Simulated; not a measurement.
**Li2AgPd: geometry relaxation (part 1 of 2)**

The run: geometry relaxation of Li2AgPd (8 atoms in the cell). Method and program: DFT PBE, scalar-relativistic, plane waves, PAW, no spin polarisation.

The structure was made by a generator, so it may or may not be a known phase.

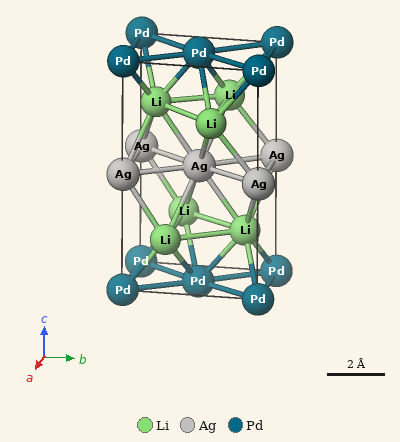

*The starting structure (ball-and-stick view of the cell of the calculation, seen at an oblique angle).*

Near neighbours in the crystal (not all of them lie inside the picture): Li has 3 Ag at 2.74 to 2.99 Å, 6 Li at 2.74 to 2.98 Å and 3 Pd at 2.53 to 2.75 Å; Ag has 6 Ag at 2.80 to 2.92 Å and 6 Li at 2.74 to 2.99 Å; Pd has 6 Li at 2.53 to 2.75 Å and 6 Pd at 2.78 to 2.91 Å.

### The input
```yaml
crystal:
  lattice:
    - [2.8074579837, -0.0241679737, -0.0197151864]
    - [-0.0418601584, 4.9511908808, 0.0328933899]
    - [-0.0590247284, 0.0568566301, 8.7426620809]
  atoms:
    - { symbol: Li, position: [1.0113303756, 0.3214434406, 0.2355261908] }
    - { symbol: Li, position: [0.4828494622, 0.837237297, 0.2322977618] }
    - { symbol: Li, position: [0.5249232575, 0.1822085528, 0.7719054675] }
    - { symbol: Li, position: [0.0330150815, 0.658920615, 0.7597368786] }
    - { symbol: Ag, position: [0.4796234349, 0.497486432, 0.5002318665] }
    - { symbol: Ag, position: [0.9519321165, -0.0002669371, 0.5002705552] }
    - { symbol: Pd, position: [1.0085048668, 0.0066852656, 0.0021192425] }
    - { symbol: Pd, position: [0.5078214049, 0.4962853342, -0.002087963] }
basis:
  ecutwfc: 420
kpoints:
  mp_grid: { grid: [8, 4, 4] }
hamiltonian:
  xc: pbe
scf:
  occupations: { method: gaussian, width: 0.2 }
  lower_state_search: "off"
output:
  forces: true
  stress: true
  eigenvalues: true
relax:
  adjacent_minimum: "off"
  f_tol: 0.025
  max_steps: 60
  cell: { stress_tol: 0.25 }
```

Command:
```bash
dft run input.yaml --threads 1 --pin off --max-ram 2560MiB --backend cpu --events-out ev --progress --plain --runs-dir out
```

### The program's output
```
Engine: dft, x86_64-unknown-linux-gnu
Pseudopotentials: kind: paw
Pseudopotential: Li, paw, valence charge 3, recommended cutoff 420 eV (normal), Li.paw
Pseudopotential: Ag, paw, valence charge 19, recommended cutoff 420 eV (normal), Ag.paw
Pseudopotential: Pd, paw, valence charge 18, recommended cutoff 420 eV (normal), Pd.paw
Functional definition: PBE
  parameter kappa = 0.804
  parameter beta = 0.06672455060314922
  exchange = pbe_x(kappa = kappa, mu = beta*pi^2/3)
  correlation = pbe_c(beta = beta)
Crystal: 8 atoms, lattice volume = 121.506 Å³
Basis set: ecut = 420 eV, 2403 PW (Γ), exchange–correlation on 40×72×120 points (8 copies of the dense FFT grid, shifted against one another)
Bands: 52, of which v1, the nominal top of the filled ones, is band 43 counted from 1 (42 counted from 0)
Symmetry: 1 space group operations
Space group: P1 (ITA 1), of the structure as read, at distance tolerance 5.0e-5 Å
k-points: 68 of 128 (time reversal used)
Non-local potential: Li, projectors of the file, l = 0: 3, l = 1: 2, l = 2: 1
Non-local potential: Ag, projectors of the file, l = 0: 3, l = 1: 2, l = 2: 2, l = 3: 1
Non-local potential: Pd, projectors of the file, l = 0: 2, l = 1: 2, l = 2: 2, l = 3: 1
PAW form: soft (Blöchl's): semilocal exchange-correlation on the pseudo side does not see the compensation charge
PAW one-centre angular grid: Li, 110 points (default); XC on 64 Gauss nodes
PAW one-centre angular grid: Ag, 590 points (default); XC on 64 Gauss nodes
PAW one-centre angular grid: Pd, 590 points (default); XC on 64 Gauss nodes
Initial density: superposition of atomic densities (neutral atoms: chi_scale 0, normalization atom), corrected by the library's trained network
Initial wavefunctions: pseudopotential atomic-orbital guess
Functional: x = pbe(κ = 0.804, μ = 0.2195149727645171), c = pbe(β = 0.06672455060314922)
SCF iter   1: F=—  HF=-29947.876374 eV  |F-HF|=—  |Δ(HF+E_count)|=         —  Δρ=2.99e-3  dr2=7.62e-3  ethr=1.77e-3  ⟨swp⟩=7.6  Hψ=13003  notcnv=0
preconditioner: auto → Kerker (q_TF=auto, 2.576 Å⁻¹)  [metal: Δε(μ)=0.011 eV  Ē_g=7.400 eV  σ=0.200 eV  W_gap=0.03  n_scr=30 (ndim 8)  ℏωp=22.8 eV  f_vac=0.000  D(μ)=3.44/eV (n_scr^D=18)]
SCF iter   2: F=—  HF=-29947.876595 eV  |F-HF|=—  |Δ(HF+E_count)|=   2.20e-4  Δρ=1.54e-3  dr2=2.72e-3  ethr=8.86e-6  ⟨swp⟩=1.9  Hψ=4674  notcnv=0
SCF iter   3: F=—  HF=-29947.876184 eV  |F-HF|=—  |Δ(HF+E_count)|=   4.11e-4  Δρ=3.38e-4  dr2=3.23e-4  ethr=3.17e-6  ⟨swp⟩=2.0  Hψ=4249  notcnv=0
SCF iter   4: F=—  HF=-29947.876148 eV  |F-HF|=—  |Δ(HF+E_count)|=   3.59e-5  Δρ=1.08e-4  dr2=5.64e-5  ethr=3.76e-7  ⟨swp⟩=2.1  Hψ=4079  notcnv=0
SCF iter   5: F=—  HF=-29947.876177 eV  |F-HF|=—  |Δ(HF+E_count)|=   2.91e-5  Δρ=3.78e-5  dr2=6.43e-6  ethr=6.56e-8  ⟨swp⟩=1.2  Hψ=3361  notcnv=0
SCF iter   6: F=—  HF=-29947.876177 eV  |F-HF|=—  |Δ(HF+E_count)|=   3.03e-7  Δρ=1.68e-5  dr2=4.06e-7  ethr=7.47e-9  ⟨swp⟩=1.0  Hψ=3348  notcnv=0
SCF iter   7: F=-29947.876177 eV  HF=-29947.876177 eV  |F-HF|=4.50e-8  |Δ(HF+E_count)|=   8.14e-8  Δρ=4.93e-6  dr2=5.98e-8  ethr=1.16e-10  ⟨swp⟩=8.6  Hψ=14090  notcnv=0
SCF 1 converged in 7 iterations: F = -29947.876177 eV  dr2 = 5.98e-8
  greatest PAW one-centre occupation: 1.000 electrons in one spin orbital (limit 2), on the Ag atom at site 4 (counted from 0), in its partial waves of l = 0
relax step   1: F+E_penalty+E_count = -29947.87617679 eV  Δ(F+E_penalty+E_count) = +0.000e0 eV  max|allowed force component| = 3.550e-1 eV/Å  Δτ_max = 0.0000 Å  P = +1.294 GPa  Ω = 121.506 Å³  (7 SCF iters, dr2 threshold 1.00e-7 eV, accepted)
Crystal: 8 atoms, lattice volume = 123.866 Å³
Basis set: ecut = 420 eV, 2445 PW (Γ), exchange–correlation on 40×72×120 points (8 copies of the dense FFT grid, shifted against one another)
Initial density: handed on by an earlier stage of this run
Initial wavefunctions: those handed on with the density
iter 1 solved again at ethr=4.68e-4 eV; its pass at ethr=3.10e-3 eV (dr2=4.02e-1 eV) is discarded
SCF iter   1: F=—  HF=-29948.023556 eV  |F-HF|=—  |Δ(HF+E_count)|=         —  Δρ=1.20e-2  dr2=4.04e-1  ethr=4.68e-4  ⟨swp⟩=1.0  Hψ=15459  notcnv=0
preconditioner: auto → Kerker (q_TF=auto, 2.567 Å⁻¹)  [metal: Δε(μ)=0.010 eV  Ē_g=7.322 eV  σ=0.200 eV  W_gap=0.03  n_scr=32 (ndim 8)  ℏωp=22.6 eV  f_vac=0.000  D(μ)=3.16/eV (n_scr^D=14)]
SCF iter   2: F=—  HF=-29947.979240 eV  |F-HF|=—  |Δ(HF+E_count)|=   4.43e-2  Δρ=6.81e-3  dr2=1.76e-1  ethr=4.68e-4  ⟨swp⟩=1.0  Hψ=3536  notcnv=0
SCF iter   3: F=—  HF=-29947.946009 eV  |F-HF|=—  |Δ(HF+E_count)|=   3.32e-2  Δρ=1.41e-3  dr2=1.16e-2  ethr=2.04e-4  ⟨swp⟩=1.9  Hψ=3895  notcnv=0
SCF iter   4: F=—  HF=-29947.944578 eV  |F-HF|=—  |Δ(HF+E_count)|=   1.43e-3  Δρ=6.46e-4  dr2=1.40e-3  ethr=1.34e-5  ⟨swp⟩=1.7  Hψ=3723  notcnv=0
SCF iter   5: F=—  HF=-29947.944420 eV  |F-HF|=—  |Δ(HF+E_count)|=   1.58e-4  Δρ=2.62e-4  dr2=1.51e-4  ethr=1.62e-6  ⟨swp⟩=2.0  Hψ=4311  notcnv=0
SCF iter   6: F=—  HF=-29947.944495 eV  |F-HF|=—  |Δ(HF+E_count)|=   7.52e-5  Δρ=9.08e-5  dr2=1.02e-5  ethr=1.75e-7  ⟨swp⟩=2.6  Hψ=6300  notcnv=0
SCF iter   7: F=—  HF=-29947.944495 eV  |F-HF|=—  |Δ(HF+E_count)|=   1.08e-7  Δρ=2.81e-5  dr2=1.20e-6  ethr=1.18e-8  ⟨swp⟩=2.3  Hψ=5620  notcnv=0
SCF iter   8: F=-29947.944495 eV  HF=-29947.944495 eV  |F-HF|=2.15e-7  |Δ(HF+E_count)|=   1.40e-7  Δρ=1.42e-5  dr2=3.26e-7  ethr=9.30e-10  ⟨swp⟩=6.4  Hψ=13335  notcnv=0
SCF 2 converged in 8 iterations: F = -29947.944495 eV  dr2 = 3.26e-7
  greatest PAW one-centre occupation: 1.000 electrons in one spin orbital (limit 2), on the Ag atom at site 5 (counted from 0), in its partial waves of l = 0
relax step   2: F+E_penalty+E_count = -29947.94449477 eV  Δ(F+E_penalty+E_count) = -6.832e-2 eV  max|allowed force component| = 2.481e-1 eV/Å  Δτ_max = 0.1591 Å  P = -0.294 GPa  Ω = 123.866 Å³  energy of the carried Pulay correction = -5.256e-4 eV  (8 SCF iters, dr2 threshold 8.00e-7 eV, accepted)
Crystal: 8 atoms, lattice volume = 122.890 Å³
iter 1 solved again at ethr=2.51e-4 eV; its pass at ethr=3.10e-3 eV (dr2=2.16e-1 eV) is discarded
SCF iter   1: F=—  HF=-29948.003528 eV  |F-HF|=—  |Δ(HF+E_count)|=         —  Δρ=7.79e-3  dr2=2.16e-1  ethr=2.51e-4  ⟨swp⟩=1.0  Hψ=16766  notcnv=0
preconditioner: auto → Kerker (q_TF=auto, 2.571 Å⁻¹)  [metal: Δε(μ)=0.023 eV  Ē_g=7.341 eV  σ=0.200 eV  W_gap=0.07  n_scr=32 (ndim 8)  ℏωp=22.7 eV  f_vac=0.000  D(μ)=3.22/eV (n_scr^D=16)]
SCF iter   2: F=—  HF=-29947.988034 eV  |F-HF|=—  |Δ(HF+E_count)|=   1.55e-2  Δρ=4.15e-3  dr2=8.16e-2  ethr=2.51e-4  ⟨swp⟩=1.0  Hψ=3536  notcnv=0
SCF iter   3: F=—  HF=-29947.977758 eV  |F-HF|=—  |Δ(HF+E_count)|=   1.03e-2  Δρ=1.04e-3  dr2=9.69e-3  ethr=9.49e-5  ⟨swp⟩=1.4  Hψ=3602  notcnv=0
SCF iter   4: F=—  HF=-29947.977049 eV  |F-HF|=—  |Δ(HF+E_count)|=   7.09e-4  Δρ=4.81e-4  dr2=1.31e-3  ethr=1.13e-5  ⟨swp⟩=1.1  Hψ=3542  notcnv=0
SCF iter   5: F=—  HF=-29947.976896 eV  |F-HF|=—  |Δ(HF+E_count)|=   1.53e-4  Δρ=1.56e-4  dr2=7.98e-5  ethr=1.52e-6  ⟨swp⟩=1.1  Hψ=3547  notcnv=0
SCF iter   6: F=—  HF=-29947.976904 eV  |F-HF|=—  |Δ(HF+E_count)|=   8.18e-6  Δρ=4.77e-5  dr2=4.33e-6  ethr=9.28e-8  ⟨swp⟩=1.3  Hψ=3564  notcnv=0
SCF iter   7: F=-29947.976904 eV  HF=-29947.976904 eV  |F-HF|=2.66e-7  |Δ(HF+E_count)|=   1.65e-8  Δρ=1.83e-5  dr2=6.66e-7  ethr=9.30e-10  ⟨swp⟩=6.4  Hψ=14053  notcnv=0
SCF 3 converged in 7 iterations: F = -29947.976904 eV  dr2 = 6.66e-7
relax step   3: F+E_penalty+E_count = -29947.97690353 eV  Δ(F+E_penalty+E_count) = -3.241e-2 eV  max|allowed force component| = 1.308e-2 eV/Å  Δτ_max = 0.1287 Å  P = -0.043 GPa  Ω = 122.890 Å³  energy of the carried Pulay correction = -3.095e-4 eV  (7 SCF iters, dr2 threshold 8.00e-7 eV, accepted)
Crystal: 8 atoms, lattice volume = 122.674 Å³
Basis set: ecut = 420 eV, 2387 PW (Γ), exchange–correlation on 40×72×120 points (8 copies of the dense FFT grid, shifted against one another)
iter 1 solved again at ethr=1.65e-6 eV; its pass at ethr=3.10e-3 eV (dr2=1.42e-3 eV) is discarded
SCF iter   1: F=—  HF=-29947.978841 eV  |F-HF|=—  |Δ(HF+E_count)|=         —  Δρ=1.28e-3  dr2=1.41e-3  ethr=1.65e-6  ⟨swp⟩=1.4  Hψ=15451  notcnv=0
preconditioner: auto → Kerker (q_TF=auto, 2.571 Å⁻¹)  [metal: Δε(μ)=0.048 eV  Ē_g=7.357 eV  σ=0.200 eV  W_gap=0.14  n_scr=32 (ndim 8)  ℏωp=22.7 eV  f_vac=0.000  D(μ)=2.82/eV (n_scr^D=14)]
SCF iter   2: F=—  HF=-29947.978821 eV  |F-HF|=—  |Δ(HF+E_count)|=   2.04e-5  Δρ=7.38e-4  dr2=5.26e-4  ethr=1.64e-6  ⟨swp⟩=1.0  Hψ=3536  notcnv=0
SCF iter   3: F=—  HF=-29947.978786 eV  |F-HF|=—  |Δ(HF+E_count)|=   3.53e-5  Δρ=8.96e-5  dr2=1.66e-5  ethr=6.11e-7  ⟨swp⟩=2.0  Hψ=4538  notcnv=0
SCF iter   4: F=—  HF=-29947.978802 eV  |F-HF|=—  |Δ(HF+E_count)|=   1.61e-5  Δρ=3.97e-5  dr2=3.53e-6  ethr=1.93e-8  ⟨swp⟩=2.5  Hψ=5401  notcnv=0
SCF iter   5: F=—  HF=-29947.978801 eV  |F-HF|=—  |Δ(HF+E_count)|=   1.10e-6  Δρ=1.52e-5  dr2=4.99e-7  ethr=4.10e-9  ⟨swp⟩=2.5  Hψ=5689  notcnv=0
SCF iter   6: F=—  HF=-29947.978801 eV  |F-HF|=—  |Δ(HF+E_count)|=   3.42e-8  Δρ=5.33e-6  dr2=5.10e-8  ethr=5.80e-10  ⟨swp⟩=2.2  Hψ=5074  notcnv=0
SCF iter   7: F=—  HF=-29947.978801 eV  |F-HF|=—  |Δ(HF+E_count)|=   2.68e-9  Δρ=2.09e-6  dr2=6.46e-9  ethr=5.93e-11  ⟨swp⟩=2.0  Hψ=4841  notcnv=0
SCF iter   8: F=-29947.978801 eV  HF=-29947.978801 eV  |F-HF|=6.18e-10  |Δ(HF+E_count)|=  5.09e-11  Δρ=9.65e-7  dr2=1.46e-9  ethr=2.33e-12  ⟨swp⟩=4.0  Hψ=11072  notcnv=0
SCF 4 converged in 8 iterations: F = -29947.978801 eV  dr2 = 1.46e-9
relax step   4: F+E_penalty+E_count = -29947.97880070 eV  Δ(F+E_penalty+E_count) = -1.897e-3 eV  max|allowed force component| = 2.385e-2 eV/Å  Δτ_max = 0.0297 Å  P = +0.064 GPa  Ω = 122.674 Å³  energy of the carried Pulay correction = -2.614e-4 eV  (8 SCF iters, accepted)
Crystal: 8 atoms, lattice volume = 122.763 Å³
Basis set: ecut = 420 eV, 2385 PW (Γ), exchange–correlation on 40×72×120 points (8 copies of the dense FFT grid, shifted against one another)
iter 1 solved again at ethr=1.22e-6 eV; its pass at ethr=3.10e-3 eV (dr2=1.05e-3 eV) is discarded
SCF iter   1: F=—  HF=-29947.979772 eV  |F-HF|=—  |Δ(HF+E_count)|=         —  Δρ=1.26e-3  dr2=1.08e-3  ethr=1.22e-6  ⟨swp⟩=2.0  Hψ=16703  notcnv=0
preconditioner: auto → Kerker (q_TF=auto, 2.571 Å⁻¹)  [metal: Δε(μ)=0.007 eV  Ē_g=7.347 eV  σ=0.200 eV  W_gap=0.02  n_scr=30 (ndim 8)  ℏωp=22.7 eV  f_vac=0.000  D(μ)=2.63/eV (n_scr^D=14)]
SCF iter   2: F=—  HF=-29947.979946 eV  |F-HF|=—  |Δ(HF+E_count)|=   1.74e-4  Δρ=7.35e-4  dr2=3.95e-4  ethr=1.22e-6  ⟨swp⟩=1.0  Hψ=3536  notcnv=0
SCF iter   3: F=—  HF=-29947.980016 eV  |F-HF|=—  |Δ(HF+E_count)|=   6.97e-5  Δρ=7.44e-5  dr2=1.50e-5  ethr=4.60e-7  ⟨swp⟩=2.0  Hψ=4343  notcnv=0
SCF iter   4: F=—  HF=-29947.980007 eV  |F-HF|=—  |Δ(HF+E_count)|=   9.44e-6  Δρ=3.29e-5  dr2=2.84e-6  ethr=1.74e-8  ⟨swp⟩=1.5  Hψ=3619  notcnv=0
SCF iter   5: F=—  HF=-29947.980006 eV  |F-HF|=—  |Δ(HF+E_count)|=   9.15e-7  Δρ=1.03e-5  dr2=4.47e-7  ethr=3.30e-9  ⟨swp⟩=2.3  Hψ=5124  notcnv=0
SCF iter   6: F=—  HF=-29947.980006 eV  |F-HF|=—  |Δ(HF+E_count)|=   2.81e-9  Δρ=2.61e-6  dr2=2.84e-8  ethr=5.20e-10  ⟨swp⟩=1.1  Hψ=3546  notcnv=0
SCF iter   7: F=—  HF=-29947.980006 eV  |F-HF|=—  |Δ(HF+E_count)|=  7.06e-10  Δρ=1.30e-6  dr2=6.51e-9  ethr=3.31e-11  ⟨swp⟩=1.3  Hψ=4035  notcnv=0
SCF iter   8: F=-29947.980006 eV  HF=-29947.980006 eV  |F-HF|=5.09e-10  |Δ(HF+E_count)|=  2.69e-10  Δρ=6.80e-7  dr2=7.73e-10  ethr=2.33e-12  ⟨swp⟩=3.9  Hψ=10321  notcnv=0
SCF 5 converged in 8 iterations: F = -29947.980006 eV  dr2 = 7.73e-10
relax step   5: F+E_penalty+E_count = -29947.98000576 eV  Δ(F+E_penalty+E_count) = -1.205e-3 eV  max|allowed force component| = 2.136e-2 eV/Å  Δτ_max = 0.0285 Å  P = +0.022 GPa  Ω = 122.763 Å³  energy of the carried Pulay correction = -2.811e-4 eV  (8 SCF iters, accepted)
Crystal: 8 atoms, lattice volume = 122.809 Å³
iter 1 solved again at ethr=1.72e-6 eV; its pass at ethr=3.10e-3 eV (dr2=1.48e-3 eV) is discarded
SCF iter   1: F=—  HF=-29947.978535 eV  |F-HF|=—  |Δ(HF+E_count)|=         —  Δρ=1.54e-3  dr2=1.47e-3  ethr=1.72e-6  ⟨swp⟩=1.7  Hψ=15823  notcnv=0
preconditioner: auto → Kerker (q_TF=auto, 2.571 Å⁻¹)  [metal: Δε(μ)=0.006 eV  Ē_g=7.346 eV  σ=0.200 eV  W_gap=0.02  n_scr=30 (ndim 8)  ℏωp=22.7 eV  f_vac=0.000  D(μ)=2.53/eV (n_scr^D=10)]
SCF iter   2: F=—  HF=-29947.978674 eV  |F-HF|=—  |Δ(HF+E_count)|=   1.39e-4  Δρ=8.66e-4  dr2=5.79e-4  ethr=1.71e-6  ⟨swp⟩=1.0  Hψ=3536  notcnv=0
SCF iter   3: F=—  HF=-29947.978720 eV  |F-HF|=—  |Δ(HF+E_count)|=   4.62e-5  Δρ=1.04e-4  dr2=3.23e-5  ethr=6.73e-7  ⟨swp⟩=2.7  Hψ=5051  notcnv=0
SCF iter   4: F=—  HF=-29947.978722 eV  |F-HF|=—  |Δ(HF+E_count)|=   1.59e-6  Δρ=4.29e-5  dr2=5.21e-6  ethr=3.75e-8  ⟨swp⟩=1.5  Hψ=3763  notcnv=0
SCF iter   5: F=—  HF=-29947.978722 eV  |F-HF|=—  |Δ(HF+E_count)|=   1.51e-7  Δρ=2.25e-5  dr2=1.29e-6  ethr=6.05e-9  ⟨swp⟩=2.1  Hψ=5029  notcnv=0
SCF iter   6: F=—  HF=-29947.978722 eV  |F-HF|=—  |Δ(HF+E_count)|=   1.17e-7  Δρ=6.53e-6  dr2=6.90e-8  ethr=1.50e-9  ⟨swp⟩=2.3  Hψ=4902  notcnv=0
SCF iter   7: F=—  HF=-29947.978722 eV  |F-HF|=—  |Δ(HF+E_count)|=   2.06e-9  Δρ=2.43e-6  dr2=1.36e-8  ethr=8.02e-11  ⟨swp⟩=2.1  Hψ=5046  notcnv=0
SCF iter   8: F=-29947.978722 eV  HF=-29947.978722 eV  |F-HF|=7.13e-10  |Δ(HF+E_count)|=  9.46e-11  Δρ=1.08e-6  dr2=1.56e-9  ethr=2.33e-12  ⟨swp⟩=2.6  Hψ=12078  notcnv=0
SCF 6 converged in 8 iterations: F = -29947.978722 eV  dr2 = 1.56e-9
relax step   6: F+E_penalty+E_count = -29947.97872169 eV  Δ(F+E_penalty+E_count) = +1.284e-3 eV  max|allowed force component| = 1.317e-1 eV/Å  Δτ_max = 0.0337 Å  P = +0.022 GPa  Ω = 122.809 Å³  energy of the carried Pulay correction = -2.914e-4 eV  (8 SCF iters, rejected (line search))
iter 1 solved again at ethr=1.08e-6 eV; its pass at ethr=3.10e-3 eV (dr2=9.26e-4 eV) is discarded
SCF iter   1: F=—  HF=-29947.980371 eV  |F-HF|=—  |Δ(HF+E_count)|=         —  Δρ=1.08e-3  dr2=5.70e-4  ethr=1.08e-6  ⟨swp⟩=2.1  Hψ=14680  notcnv=0
preconditioner: auto → Kerker (q_TF=auto, 2.571 Å⁻¹)  [metal: Δε(μ)=0.020 eV  Ē_g=7.339 eV  σ=0.200 eV  W_gap=0.06  n_scr=30 (ndim 8)  ℏωp=22.7 eV  f_vac=0.000  D(μ)=2.64/eV (n_scr^D=14)]
SCF iter   2: F=—  HF=-29947.980414 eV  |F-HF|=—  |Δ(HF+E_count)|=   4.28e-5  Δρ=5.80e-4  dr2=2.00e-4  ethr=6.63e-7  ⟨swp⟩=1.0  Hψ=3536  notcnv=0
SCF iter   3: F=—  HF=-29947.980440 eV  |F-HF|=—  |Δ(HF+E_count)|=   2.62e-5  Δρ=7.36e-5  dr2=1.21e-5  ethr=2.32e-7  ⟨swp⟩=2.6  Hψ=6064  notcnv=0
SCF iter   4: F=—  HF=-29947.980440 eV  |F-HF|=—  |Δ(HF+E_count)|=   1.57e-9  Δρ=2.91e-5  dr2=2.22e-6  ethr=1.40e-8  ⟨swp⟩=2.2  Hψ=4835  notcnv=0
SCF iter   5: F=—  HF=-29947.980438 eV  |F-HF|=—  |Δ(HF+E_count)|=   2.92e-6  Δρ=1.52e-5  dr2=4.76e-7  ethr=2.58e-9  ⟨swp⟩=2.0  Hψ=4888  notcnv=0
SCF iter   6: F=—  HF=-29947.980437 eV  |F-HF|=—  |Δ(HF+E_count)|=   6.97e-8  Δρ=4.04e-6  dr2=3.58e-8  ethr=5.54e-10  ⟨swp⟩=2.0  Hψ=4723  notcnv=0
SCF iter   7: F=—  HF=-29947.980437 eV  |F-HF|=—  |Δ(HF+E_count)|=  3.06e-10  Δρ=1.25e-6  dr2=3.58e-9  ethr=4.16e-11  ⟨swp⟩=2.1  Hψ=4438  notcnv=0
SCF iter   8: F=-29947.980437 eV  HF=-29947.980437 eV  |F-HF|=4.07e-10  |Δ(HF+E_count)|=  2.91e-10  Δρ=6.77e-7  dr2=7.10e-10  ethr=2.33e-12  ⟨swp⟩=4.0  Hψ=10775  notcnv=0
SCF 7 converged in 8 iterations: F = -29947.980437 eV  dr2 = 7.10e-10
relax step   7: F+E_penalty+E_count = -29947.98043748 eV  Δ(F+E_penalty+E_count) = -4.317e-4 eV  max|allowed force component| = 4.580e-3 eV/Å  Δτ_max = 0.0164 Å  P = +0.008 GPa  Ω = 122.809 Å³  energy of the carried Pulay correction = -2.913e-4 eV  (8 SCF iters, accepted)
Initial wavefunctions: pseudopotential atomic-orbital guess (no wavefunctions were taken with the density)
iter 1 solved again at ethr=1.46e-8 eV; its pass at ethr=3.10e-3 eV (dr2=1.26e-5 eV) is discarded
SCF iter   1: F=—  HF=-29947.980110 eV  |F-HF|=—  |Δ(HF+E_count)|=         —  Δρ=2.24e-4  dr2=2.50e-6  ethr=1.46e-8  ⟨swp⟩=3.5  Hψ=21621  notcnv=0
preconditioner: auto → Kerker (q_TF=auto, 2.571 Å⁻¹)  [metal: Δε(μ)=0.019 eV  Ē_g=7.339 eV  σ=0.200 eV  W_gap=0.05  n_scr=30 (ndim 8)  ℏωp=22.7 eV  f_vac=0.000  D(μ)=2.63/eV (n_scr^D=14)]
SCF iter   2: F=—  HF=-29947.980374 eV  |F-HF|=—  |Δ(HF+E_count)|=   2.64e-4  Δρ=1.13e-4  dr2=6.41e-7  ethr=2.90e-9  ⟨swp⟩=2.0  Hψ=5351  notcnv=0
SCF iter   3: F=—  HF=-29947.980461 eV  |F-HF|=—  |Δ(HF+E_count)|=   8.64e-5  Δρ=5.05e-6  dr2=8.74e-9  ethr=7.45e-10  ⟨swp⟩=2.0  Hψ=5386  notcnv=0
SCF iter   4: F=—  HF=-29947.980461 eV  |F-HF|=—  |Δ(HF+E_count)|=   1.12e-7  Δρ=1.32e-6  dr2=2.65e-9  ethr=1.02e-11  ⟨swp⟩=2.7  Hψ=6063  notcnv=0
iter 5 did not close the SCF: its close was put off for the readings that it lacked (scf_convergence_deferred on its scf_iter line)
SCF iter   5: F=-29947.980461 eV  HF=-29947.980461 eV  |F-HF|=4.37e-10  |Δ(HF+E_count)|=   3.09e-9  Δρ=3.07e-7  dr2=5.41e-10  ethr=3.08e-12  ⟨swp⟩=1.8  Hψ=3724  notcnv=0
SCF iter   6: F=-29947.980461 eV  HF=-29947.980461 eV  |F-HF|=5.09e-11  |Δ(HF+E_count)|=  9.46e-11  Δρ=1.29e-7  dr2=5.06e-11  ethr=1.00e-12  ⟨swp⟩=2.5  Hψ=9420  notcnv=0
SCF 8 converged in 6 iterations: F = -29947.980461 eV  dr2 = 5.06e-11
relax step   8: F+E_penalty+E_count = -29947.98046078 eV  Δ(F+E_penalty+E_count) = -2.330e-5 eV  max|allowed force component| = 4.575e-3 eV/Å  Δτ_max = 0.0000 Å  P = +0.009 GPa  Ω = 122.809 Å³  stress off target by 3.52e-2 GPa  SCF on the basis re-selected at this cell (its energy is not comparable with the rows above)  (6 SCF iters)
```

Cost: the PBE cell relaxation behind this (8 atoms in its input) took 3.2 min on one thread of Intel Xeon Platinum 8488C (Sapphire Rapids), with a peak memory of 0.63 GiB. The host was shared with other jobs. The program was a development build.
